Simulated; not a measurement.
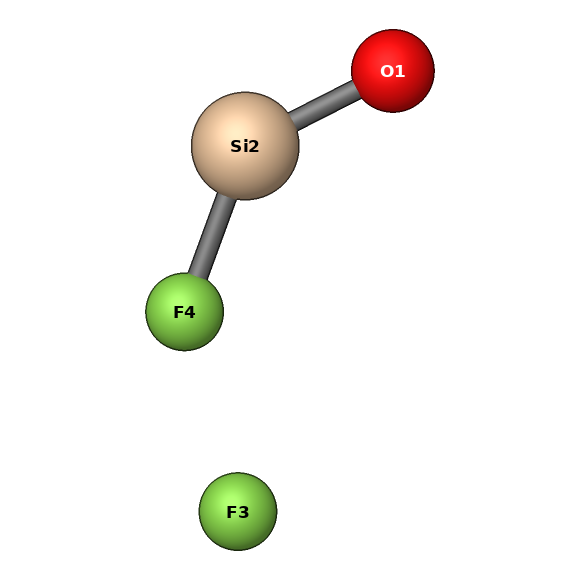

The questions are on Mulliken charges. The geometry was computed by an optimisation with PBE-D4/def2-SVP. No frequency run is at hand to confirm it as a minimum. Level of theory: RKS PBE-D4/def2-SVP.

Give the Mulliken charges atom by atom.

| atom | value (e) |
| --- | --- |
| O1 | −0.30 |
| Si2 | 0.69 |
| F3 | −0.26 |
| F4 | −0.14 |

Mulliken values depend strongly on the basis set and can even reverse the polarity of a bond.

Time and hardware: the run behind this (4 atoms in its input) took 6 s on 2 threads of Arm Neoverse V1. The host was shared with other jobs. The program was a development build.
